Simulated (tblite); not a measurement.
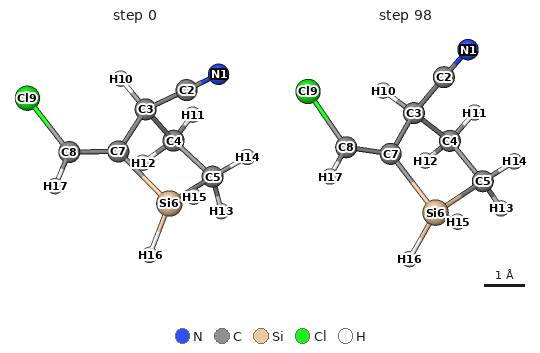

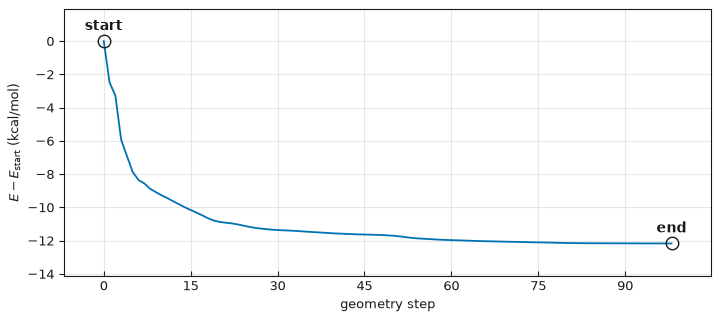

First and last geometry of a relaxation of C₆H₈ClNSi, with the history of the run. A ball-and-stick model, seen at a tilt.

All numbers below come from tblite, GFN2-xTB geometry optimisation, gas phase. 

Question: Read the history and describe the run.

Answer: It converged. The atom that moves furthest after the best rigid fit is N1 (0.86 Å). Largest moves by element: N 0.86 Å, H 0.66 Å, Cl 0.55 Å, C 0.51 Å, Si 0.26 Å. Some distances before and after: C8–Cl9 1.769 → 1.731 Å, C2–C3 1.481 → 1.444 Å, Si6–H16 1.430 → 1.465 Å, C3–C4 1.510 → 1.537 Å. Among the angles between lasting bonds that change: Si6–C5–H13 104.2° → 114.8°, Cl9–C8–H17 120.5° → 113.0°, H13–C5–H14 114.1° → 106.9°. Among other motions, torsion angles change about C3–C7 by about 25°, C3–C4 by about 25°. After 98 geometry steps the energy has fallen by 12.2 kcal/mol.

The GFN2-xTB geometry optimisation behind this (17 atoms in its input) took 1.5 s on one thread of Arm Neoverse N1, with a peak memory of 0.18 GiB. The host was shared with other jobs.
